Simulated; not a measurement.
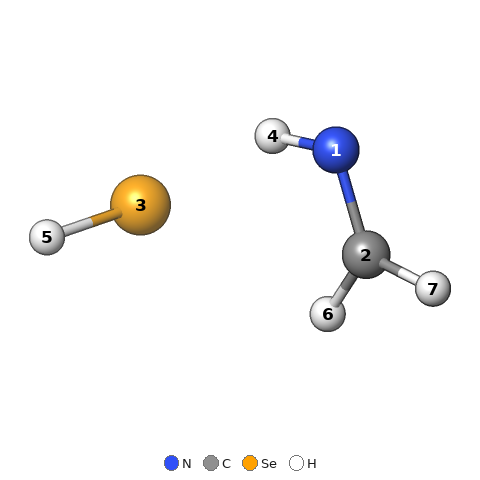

Numbered structure. Charge −1, singlet. Computed geometry: PBE0-D4/def2-TZVPD optimisation. No frequency run is at hand to confirm it as a minimum.

Estimate the angles C2–N1–H4, N1–C2–H6, N1–C2–H7, H6–C2–H7.

```tsv
angle	degrees
C2–N1–H4	107.2
N1–C2–H6	122.2
N1–C2–H7	119.6
H6–C2–H7	118.1
```

The PBE0-D4/def2-TZVPD run behind this (7 atoms in its input) took 2 min on 2 threads of Arm Neoverse V1. The host was shared, and the program was a development build.
